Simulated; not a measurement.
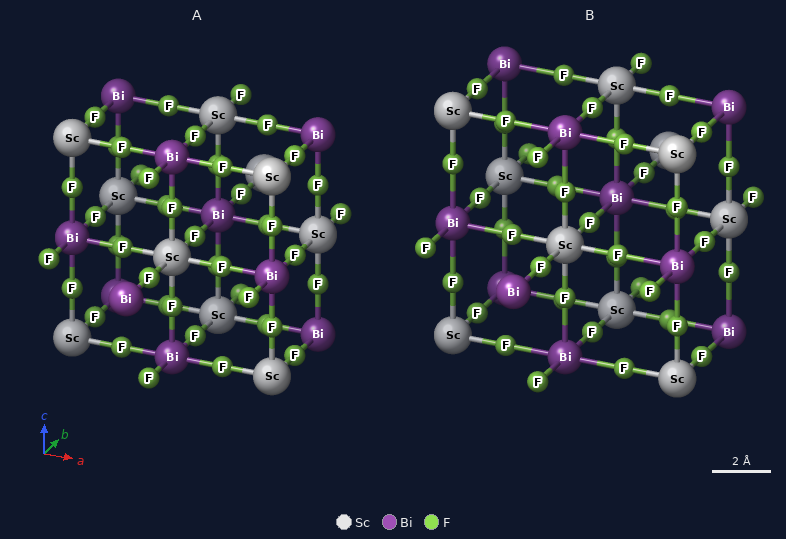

Two geometries of crystalline ScBiF6 (built on the MgZrF6-225 type type), drawn at one scale. One is the start of a relaxation, the other its converged end. The picture is a ball-and-stick view of the atoms within 5.8 Å of the atom that moves most (axes of the conventional cell (4 times the calculation's cell)), seen from a free direction. Lengths and directions refer to the drawn axes.

Method: DFT, PBEsol, plane waves, PAW. Set-up: plane-wave cutoff 420 eV; k-point mesh 6 × 6 × 6; occupations fermi dirac; smearing width 0.03 eV; no spin polarisation; cell and atoms relaxed; force threshold 0.01 eV/Å; at most 120 steps.

**Which one is relaxed?**

Structure B is the relaxed one. After 9 accepted moves (12 points after the start) the energy has fallen by 980 meV per atom. Largest force component: 5.7 eV/Å at the start, 0.00024 eV/Å at the end. The pressure goes from 64.67 to 0.01 GPa. The SCF was repeated 3 times at an unchanged geometry on a basis and grid sized afresh for the cell, which shifted the energy by 89.2 meV per atom at most. The largest moves relative to the cell, 0.10 Å, are those of F atoms. Sc and Bi stay in place. Cell: a = b = c 7.605 → 8.542 Å (+12.3 %). Volume +41.7 %. Some distances before and after: Bi–F 1.919 → 2.259 Å, F–Sc 1.883 → 2.012 Å. The space group stays Fm-3m (No. 225). Cost: 21 s on 4 threads of Arm Neoverse V1, with other jobs on the host, peak memory 0.57 GiB.
